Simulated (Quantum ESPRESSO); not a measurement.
# Run report: RuF₂, projected density-of-states run (part 1 of 3)

The run: projected density-of-states run of RuF₂ (Fm-3m, 3 atoms in the cell). Method and program: Kohn-Sham DFT of a periodic cell, PBE, DFT+U, GBRV 1.5 PBE, spin-polarised (Quantum ESPRESSO 7.5).

The structure was built on a prototype by a generator; it need not be a known phase.

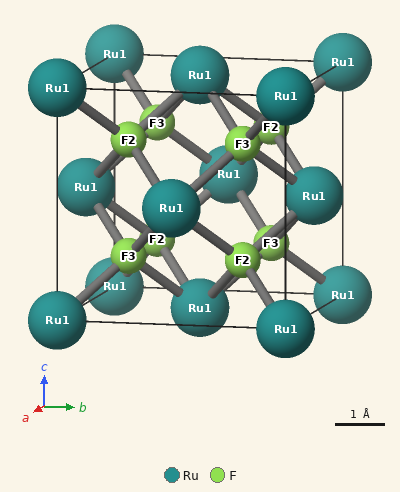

**Figure 1.** The input geometry (ball-and-stick view of the cell 4 times as large as that of the calculation, set on its symmetry axes, seen slightly off an axis; atoms are numbered from 1 in the order of the input).

**Input**
```
&CONTROL
  calculation = 'scf'
  prefix = 'pwscf'
  outdir = './tmp'
  pseudo_dir = './pseudo'
  tprnfor = .true.
  disk_io = 'low'
/
&SYSTEM
  ibrav = 0
  nat = 3
  ntyp = 2
  ecutwfc = 45
  ecutrho = 360
  nbnd = 25
  occupations = 'smearing'
  smearing = 'gaussian'
  degauss = 0.00367493
  nspin = 2
  starting_magnetization(1) = 0.25
  starting_magnetization(2) = 0
  tot_magnetization = 4
  nosym = .true.
/
&ELECTRONS
  conv_thr = 1.2d-07
  electron_maxstep = 120
  mixing_beta = 0.3
  mixing_ndim = 12
  startingpot = 'file'
/
ATOMIC_SPECIES
Ru   101.0700 ru_pbe_v1.2.uspp.F.UPF
F     18.9984 f_pbe_v1.4.uspp.F.UPF
CELL_PARAMETERS angstrom
   0.0000000000    2.4087449400    2.4087449400
   2.4087449400    0.0000000000    2.4087449400
   2.4087449400    2.4087449400    0.0000000000
ATOMIC_POSITIONS crystal
Ru     0.0000000000    0.0000000000    0.0000000000
F      0.2500000000    0.2500000000    0.2500000000
F      0.7500000000    0.7500000000    0.7500000000
K_POINTS automatic
4 4 4 0 0 0
HUBBARD {ortho-atomic}
U Ru-4d 6.0
```

**File nscf.in**
```
&CONTROL
  calculation = 'nscf'
  prefix = 'pwscf'
  outdir = './tmp'
  pseudo_dir = './pseudo'
  disk_io = 'low'
/
&SYSTEM
  ibrav = 0
  nat = 3
  ntyp = 2
  ecutwfc = 45
  ecutrho = 360
  nbnd = 25
  occupations = 'tetrahedra_opt'
  nspin = 2
  starting_magnetization(1) = 0.25
  starting_magnetization(2) = 0
  nosym = .true.
/
&ELECTRONS
  conv_thr = 1d-08
  electron_maxstep = 120
  mixing_beta = 0.3
  mixing_ndim = 12
  startingpot = 'file'
/
ATOMIC_SPECIES
Ru   101.0700 ru_pbe_v1.2.uspp.F.UPF
F     18.9984 f_pbe_v1.4.uspp.F.UPF
CELL_PARAMETERS angstrom
   0.0000000000    2.4087449400    2.4087449400
   2.4087449400    0.0000000000    2.4087449400
   2.4087449400    2.4087449400    0.0000000000
ATOMIC_POSITIONS crystal
Ru     0.0000000000    0.0000000000    0.0000000000
F      0.2500000000    0.2500000000    0.2500000000
F      0.7500000000    0.7500000000    0.7500000000
K_POINTS automatic
6 6 6 0 0 0
HUBBARD {ortho-atomic}
U Ru-4d 6.0
```

**File projwfc.in**
```
&PROJWFC
  prefix = 'pwscf'
  outdir = './tmp'
  filpdos = 'p'
  Emin = -15
  Emax = 10
  DeltaE = 0.05
/
```

**File start.in**
```
&CONTROL
  calculation = 'scf'
  prefix = 'pwscf'
  outdir = './tmp'
  pseudo_dir = './pseudo'
  disk_io = 'nowf'
/
&SYSTEM
  ibrav = 0
  nat = 3
  ntyp = 2
  ecutwfc = 45
  ecutrho = 360
  nbnd = 25
  occupations = 'smearing'
  smearing = 'gaussian'
  degauss = 0.00367493
  nspin = 2
  starting_magnetization(1) = 0.25
  starting_magnetization(2) = 0
  tot_magnetization = 4
  nosym = .true.
/
&ELECTRONS
  conv_thr = 1.2d-07
  electron_maxstep = 1
  mixing_beta = 0.3
  mixing_ndim = 12
  scf_must_converge = .false.
/
ATOMIC_SPECIES
Ru   101.0700 ru_pbe_v1.2.uspp.F.UPF
F     18.9984 f_pbe_v1.4.uspp.F.UPF
CELL_PARAMETERS angstrom
   0.0000000000    2.4087449400    2.4087449400
   2.4087449400    0.0000000000    2.4087449400
   2.4087449400    2.4087449400    0.0000000000
ATOMIC_POSITIONS crystal
Ru     0.0000000000    0.0000000000    0.0000000000
F      0.2500000000    0.2500000000    0.2500000000
F      0.7500000000    0.7500000000    0.7500000000
K_POINTS automatic
4 4 4 0 0 0
HUBBARD {ortho-atomic}
U Ru-4d 6.0
```

Launched with:
```bash
OMP_NUM_THREADS=1 pw.x -in start.in > start.out
cp occup.txt tmp/pwscf.save/occup.txt
OMP_NUM_THREADS=1 pw.x -in pw.in > pw.out
OMP_NUM_THREADS=1 pw.x -in nscf.in > nscf.out
OMP_NUM_THREADS=1 projwfc.x -in projwfc.in > projwfc.out
```

**Log**
```
This program is part of the open-source Quantum ESPRESSO suite
     for quantum simulation of materials; please cite
         "P. Giannozzi et al., J. Phys.:Condens. Matter 21 395502 (2009);
         "P. Giannozzi et al., J. Phys.:Condens. Matter 29 465901 (2017);
         "P. Giannozzi et al., J. Chem. Phys. 152 154105 (2020);
          URL
     in publications or presentations arising from this work. More details at

     G-vector sticks info
     --------------------
     sticks:   dense  smooth     PW     G-vecs:    dense   smooth      PW
     Sum        1039     511    163                21883     7727    1411

     Using Slab Decomposition

     bravais-lattice index     =            0
     lattice parameter (alat)  =       6.4373  a.u.
     unit-cell volume          =     188.6249 (a.u.)^3
     number of atoms/cell      =            3
     number of atomic types    =            2
     number of electrons       =        30.00 (up:  17.00, down:  13.00)
     number of Kohn-Sham states=           25
     kinetic-energy cutoff     =      45.0000  Ry
     charge density cutoff     =     360.0000  Ry
     scf convergence threshold =      1.2E-07
     mixing beta               =       0.3000
     number of iterations used =           12  plain     mixing
     Exchange-correlation=  SLA  PW   PBX  PBC
                           (   1   4   3   4   0   0   0)
     Hubbard projectors: ortho-atomic
     Hubbard parameters of DFT+U (Dudarev formulation) in eV:
     U(Ru-4d) =  6.0000

     Internal variables: lda_plus_u =T, lda_plus_u_kind = 0

     Internal variables: orbital_resolved =F, hub_pot_fix =F, apply_U = F

     celldm(1)=   6.437314  celldm(2)=   0.000000  celldm(3)=   0.000000
     celldm(4)=   0.000000  celldm(5)=   0.000000  celldm(6)=   0.000000

     crystal axes: (cart. coord. in units of alat)
               a(1) = (   0.000000   0.707107   0.707107 )
               a(2) = (   0.707107   0.000000   0.707107 )
               a(3) = (   0.707107   0.707107   0.000000 )

     reciprocal axes: (cart. coord. in units 2 pi/alat)
               b(1) = ( -0.707107  0.707107  0.707107 )
               b(2) = (  0.707107 -0.707107  0.707107 )
               b(3) = (  0.707107  0.707107 -0.707107 )

     PseudoPot. # 1 for Ru read from file:
     ru_pbe_v1.2.uspp.F.UPF
     Pseudo is Ultrasoft + core correction, Zval = 16.0
     Generated by new atomic code, or converted to UPF format
     Using radial grid of  967 points,  6 beta functions with:
                l(1) =   0
                l(2) =   0
                l(3) =   1
                l(4) =   1
                l(5) =   2
                l(6) =   2
     Q(r) pseudized with  8 coefficients,  rinner =    1.300   1.300   1.300
                                                       1.300   1.300

     PseudoPot. # 2 for F  read from file:
     f_pbe_v1.4.uspp.F.UPF
     Pseudo is Ultrasoft, Zval =  7.0
     Generated by new atomic code, or converted to UPF format
     Using radial grid of  799 points,  4 beta functions with:
                l(1) =   0
                l(2) =   0
                l(3) =   1
                l(4) =   1
     Q(r) pseudized with  8 coefficients,  rinner =    0.950   0.950   0.950

     atomic species   valence    mass     pseudopotential
     Ru               16.00   101.07000     Ru( 1.00)
     F                 7.00    18.99840     F ( 1.00)

     Starting magnetic structure
     atomic species   magnetization
     Ru              0.250
     F               0.000

     No symmetry found

   Cartesian axes

     site n.     atom                  positions (alat units)
         1        Ru     tau(   1) = (   0.0000000   0.0000000   0.0000000  )
         2        F      tau(   2) = (   0.3535534   0.3535534   0.3535534  )
         3        F      tau(   3) = (   1.0606602   1.0606602   1.0606602  )

     number of k points=    36  Gaussian smearing, width (Ry)=  0.0037
                       cart. coord. in units 2pi/alat
        k(    1) = (   0.0000000   0.0000000   0.0000000), wk =   0.0156250
        k(    2) = (   0.1767767   0.1767767  -0.1767767), wk =   0.0312500
        k(    3) = (  -0.3535534  -0.3535534   0.3535534), wk =   0.0156250
        k(    4) = (   0.1767767  -0.1767767   0.1767767), wk =   0.0312500
        k(    5) = (   0.3535534   0.0000000   0.0000000), wk =   0.0312500
        k(    6) = (  -0.1767767  -0.5303301   0.5303301), wk =   0.0312500
        k(    7) = (   0.0000000  -0.3535534   0.3535534), wk =   0.0312500
        k(    8) = (  -0.3535534   0.3535534  -0.3535534), wk =   0.0156250
        k(    9) = (  -0.1767767   0.5303301  -0.5303301), wk =   0.0312500
        k(   10) = (  -0.7071068   0.0000000   0.0000000), wk =   0.0156250
        k(   11) = (  -0.1767767   0.1767767   0.1767767), wk =   0.0312500
        k(   12) = (   0.0000000   0.3535534   0.0000000), wk =   0.0312500
        k(   13) = (  -0.5303301  -0.1767767   0.5303301), wk =   0.0312500
        k(   14) = (  -0.3535534   0.0000000   0.3535534), wk =   0.0312500
        k(   15) = (   0.0000000   0.0000000   0.3535534), wk =   0.0312500
        k(   16) = (   0.1767767   0.1767767   0.1767767), wk =   0.0312500
        k(   17) = (  -0.3535534  -0.3535534   0.7071068), wk =   0.0312500
        k(   18) = (  -0.1767767  -0.1767767   0.5303301), wk =   0.0312500
        k(   19) = (  -0.5303301   0.5303301  -0.1767767), wk =   0.0312500
        k(   20) = (  -0.3535534   0.7071068  -0.3535534), wk =   0.0312500
        k(   21) = (  -0.8838835   0.1767767   0.1767767), wk =   0.0312500
        k(   22) = (  -0.7071068   0.3535534   0.0000000), wk =   0.0312500
        k(   23) = (  -0.3535534   0.3535534   0.0000000), wk =   0.0312500
        k(   24) = (  -0.1767767   0.5303301  -0.1767767), wk =   0.0312500
        k(   25) = (  -0.7071068   0.0000000   0.3535534), wk =   0.0312500
        k(   26) = (  -0.5303301   0.1767767   0.1767767), wk =   0.0312500
        k(   27) = (   0.3535534  -0.3535534  -0.3535534), wk =   0.0156250
        k(   28) = (   0.5303301  -0.1767767  -0.5303301), wk =   0.0312500
        k(   29) = (   0.0000000  -0.7071068   0.0000000), wk =   0.0156250
        k(   30) = (   0.5303301  -0.5303301  -0.1767767), wk =   0.0312500
        k(   31) = (   0.7071068  -0.3535534  -0.3535534), wk =   0.0312500
        k(   32) = (   0.1767767  -0.8838835   0.1767767), wk =   0.0312500
        k(   33) = (   0.3535534  -0.7071068   0.0000000), wk =   0.0312500
        k(   34) = (   0.0000000   0.0000000  -0.7071068), wk =   0.0156250
        k(   35) = (   0.1767767   0.1767767  -0.8838835), wk =   0.0312500
        k(   36) = (  -0.3535534  -0.3535534  -0.3535534), wk =   0.0156250

     Dense  grid:    21883 G-vectors     FFT dimensions: (  40,  40,  40)

     Smooth grid:     7727 G-vectors     FFT dimensions: (  27,  27,  27)

     Check: negative core charge=   -0.000001
     Generating pointlists ...
     new r_m :   0.2526 (alat units)  1.6261 (a.u.) for type    1
     new r_m :   0.2526 (alat units)  1.6261 (a.u.) for type    2

     The initial density is read from file :
     ./tmp/pwscf.save/charge-density

     negative rho (up, down):  3.317E-02 4.168E-02

     STARTING HUBBARD OCCUPATIONS:

     =================== HUBBARD OCCUPATIONS ===================
     ------------------------ ATOM    1 ------------------------
     Tr[ns(  1)] (up, down, total) =   5.00000  1.00010  6.00010
     Atomic magnetic moment for atom   1 =   3.99990
     SPIN  1
     eigenvalues:
       1.000  1.000  1.000  1.000  1.000
     eigenvectors (columns):
       1.000  0.000  0.000  0.000  0.000
       0.000  1.000  0.000  0.000  0.000
       0.000  0.000  1.000  0.000  0.000
       0.000  0.000  0.000  1.000  0.000
       0.000  0.000  0.000  0.000  1.000
     occupation matrix ns (before diag.):
       1.000  0.000  0.000  0.000  0.000
       0.000  1.000  0.000  0.000  0.000
       0.000  0.000  1.000  0.000  0.000
       0.000  0.000  0.000  1.000  0.000
       0.000  0.000  0.000  0.000  1.000
     SPIN  2
     eigenvalues:
      -0.000 -0.000  0.000  0.000  1.000
     eigenvectors (columns):
       0.024  0.359 -0.722  0.588  0.062
      -0.796 -0.538 -0.241  0.052  0.127
      -0.394  0.581 -0.253 -0.625 -0.230
       0.048 -0.242 -0.092  0.134 -0.955
       0.457 -0.430 -0.590 -0.493  0.120
     occupation matrix ns (before diag.):
       0.004  0.008 -0.014 -0.059  0.007
       0.008  0.016 -0.029 -0.121  0.015
      -0.014 -0.029  0.053  0.220 -0.027
      -0.059 -0.121  0.220  0.913 -0.114
       0.007  0.015 -0.027 -0.114  0.014

     Number of occupied Hubbard levels =    6.0001

     Atomic wfc used for Hubbard projectors are orthogonalized

     Starting wfcs are   21 randomized atomic wfcs +    4 random wfcs

     Self-consistent Calculation

     iteration #  1     ecut=    45.00 Ry     beta= 0.30
     Davidson diagonalization with overlap
     c_bands:  1 eigenvalues not converged
     ethr =  1.00E-05,  avg # of iterations = 12.5

     =================== HUBBARD OCCUPATIONS ===================
     ------------------------ ATOM    1 ------------------------
     Tr[ns(  1)] (up, down, total) =   4.98059  1.68957  6.67016
     Atomic magnetic moment for atom   1 =   3.29102
     SPIN  1
     eigenvalues:
       0.994  0.994  0.994  0.999  0.999
     eigenvectors (columns):
      -0.000 -0.000  0.000 -0.762  0.648
       0.460  0.017 -0.888 -0.000  0.000
      -0.879 -0.130 -0.459  0.000 -0.000
       0.000  0.000  0.000 -0.648 -0.762
      -0.123  0.991 -0.045 -0.000  0.000
     occupation matrix ns (before diag.):
       0.999  0.000 -0.000 -0.000  0.000
       0.000  0.994  0.000  0.000  0.000
      -0.000  0.000  0.994  0.000 -0.000
      -0.000  0.000  0.000  0.999 -0.000
       0.000  0.000 -0.000 -0.000  0.994
     SPIN  2
     eigenvalues:
       0.076  0.202  0.208  0.209  0.995
     eigenvectors (columns):
      -0.998 -0.006  0.010  0.001 -0.063
      -0.002 -0.132 -0.927  0.339 -0.092
      -0.006 -0.091  0.334  0.923  0.167
      -0.064  0.091 -0.152 -0.113  0.976
      -0.001  0.983 -0.079  0.141 -0.088
     occupation matrix ns (before diag.):
       0.080  0.004 -0.009 -0.057  0.004
       0.004  0.215 -0.012 -0.071  0.007
      -0.009 -0.012  0.231  0.128 -0.011
      -0.057 -0.071  0.128  0.956 -0.068
       0.004  0.007 -0.011 -0.068  0.208

     Number of occupied Hubbard levels =    6.6702

     negative rho (up, down):  3.343E-02 4.211E-02

     total energy              =    -290.89535209 Ry
     estimated scf accuracy    <       0.87268838 Ry

     total magnetization       =     4.00 Bohr mag/cell
     absolute magnetization    =     4.00 Bohr mag/cell

     iteration #  2     ecut=    45.00 Ry     beta= 0.30
     Davidson diagonalization with overlap
     ethr =  2.91E-03,  avg # of iterations =  1.5

     negative rho (up, down):  3.323E-02 4.229E-02

     total energy              =    -291.02093106 Ry
     estimated scf accuracy    <       0.04277426 Ry

     total magnetization       =     4.00 Bohr mag/cell
     absolute magnetization    =     4.00 Bohr mag/cell

     iteration #  3     ecut=    45.00 Ry     beta= 0.30
     Davidson diagonalization with overlap
     ethr =  1.43E-04,  avg # of iterations =  2.1

     negative rho (up, down):  3.300E-02 4.252E-02

     total energy              =    -291.02757693 Ry
     estimated scf accuracy    <       0.01054170 Ry

     total magnetization       =     4.00 Bohr mag/cell
     absolute magnetization    =     4.00 Bohr mag/cell

     iteration #  4     ecut=    45.00 Ry     beta= 0.30
     Davidson diagonalization with overlap
     ethr =  3.51E-05,  avg # of iterations =  3.0

     negative rho (up, down):  3.284E-02 4.278E-02

     total energy              =    -291.03115249 Ry
     estimated scf accuracy    <       0.00204874 Ry

     total magnetization       =     4.00 Bohr mag/cell
     absolute magnetization    =     4.00 Bohr mag/cell

     iteration #  5     ecut=    45.00 Ry     beta= 0.30
     Davidson diagonalization with overlap
     ethr =  6.83E-06,  avg # of iterations =  4.3

     negative rho (up, down):  3.289E-02 4.296E-02

     total energy              =    -291.03239620 Ry
     estimated scf accuracy    <       0.00073251 Ry

     total magnetization       =     4.00 Bohr mag/cell
     absolute magnetization    =     4.00 Bohr mag/cell

     iteration #  6     ecut=    45.00 Ry     beta= 0.30
     Davidson diagonalization with overlap
     ethr =  2.44E-06,  avg # of iterations =  2.6

     negative rho (up, down):  3.295E-02 4.309E-02

     total energy              =    -291.03313065 Ry
     estimated scf accuracy    <       0.00043669 Ry

     total magnetization       =     4.00 Bohr mag/cell
     absolute magnetization    =     4.00 Bohr mag/cell

     iteration #  7     ecut=    45.00 Ry     beta= 0.30
     Davidson diagonalization with overlap
     ethr =  1.46E-06,  avg # of iterations =  2.4

     negative rho (up, down):  3.294E-02 4.299E-02

     total energy              =    -291.03402725 Ry
     estimated scf accuracy    <       0.00011331 Ry

     total magnetization       =     4.00 Bohr mag/cell
     absolute magnetization    =     4.00 Bohr mag/cell

     iteration #  8     ecut=    45.00 Ry     beta= 0.30
     Davidson diagonalization with overlap
     ethr =  3.78E-07,  avg # of iterations =  2.1

     negative rho (up, down):  3.294E-02 4.299E-02

     total energy              =    -291.03398932 Ry
     estimated scf accuracy    <       0.00005301 Ry

     total magnetization       =     4.00 Bohr mag/cell
     absolute magnetization    =     4.00 Bohr mag/cell

     iteration #  9     ecut=    45.00 Ry     beta= 0.30
     Davidson diagonalization with overlap
     ethr =  1.77E-07,  avg # of iterations =  2.1

     negative rho (up, down):  3.294E-02 4.300E-02

     total energy              =    -291.03430428 Ry
     estimated scf accuracy    <       0.00001266 Ry

     total magnetization       =     4.00 Bohr mag/cell
     absolute magnetization    =     4.00 Bohr mag/cell

     iteration # 10     ecut=    45.00 Ry     beta= 0.30
     Davidson diagonalization with overlap
     ethr =  4.22E-08,  avg # of iterations =  1.0

     negative rho (up, down):  3.293E-02 4.297E-02

     total energy              =    -291.03431805 Ry
     estimated scf accuracy    <       0.00001661 Ry

     total magnetization       =     4.00 Bohr mag/cell
     absolute magnetization    =     4.00 Bohr mag/cell

     iteration # 11     ecut=    45.00 Ry     beta= 0.30
     Davidson diagonalization with overlap
     ethr =  4.22E-08,  avg # of iterations =  1.5

     negative rho (up, down):  3.293E-02 4.297E-02

     total energy              =    -291.03432363 Ry
     estimated scf accuracy    <       0.00000180 Ry

     total magnetization       =     4.00 Bohr mag/cell
     absolute magnetization    =     4.00 Bohr mag/cell

     iteration # 12     ecut=    45.00 Ry     beta= 0.30
     Davidson diagonalization with overlap
     ethr =  6.01E-09,  avg # of iterations =  1.0
```

The Quantum ESPRESSO run behind this (3 atoms in its input) took 2.3 min of wall time on one thread of Arm Neoverse V1. The host was shared with other jobs, which can slow a run.
